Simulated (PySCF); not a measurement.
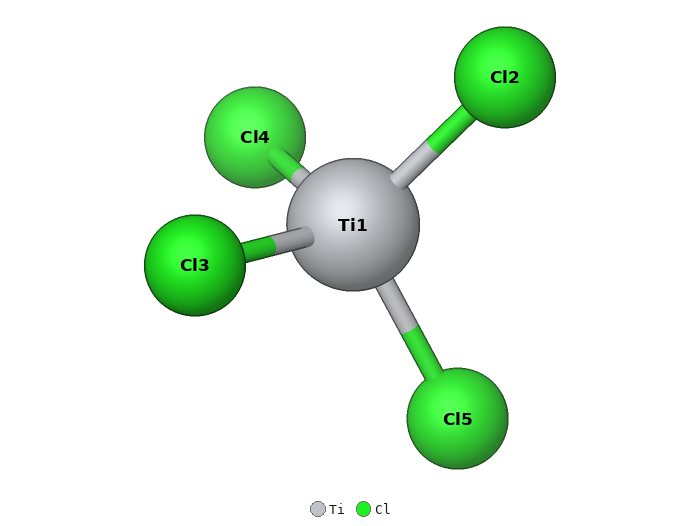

Atoms carry their numbers in the input. Charge 0, singlet. The geometry was computed by an optimisation with PBE0/def2-SVP.

Give the bond lengths.

```
   bond  length (Å)
Ti1–Cl2       2.155
Ti1–Cl3       2.155
Ti1–Cl4       2.155
Ti1–Cl5       2.155
```

The search tried a few shapes and spins; others may lie lower.

Timing: the calculation behind this (5 atoms in its input) needed 15 s of wall time on 4 threads (processor not recorded).
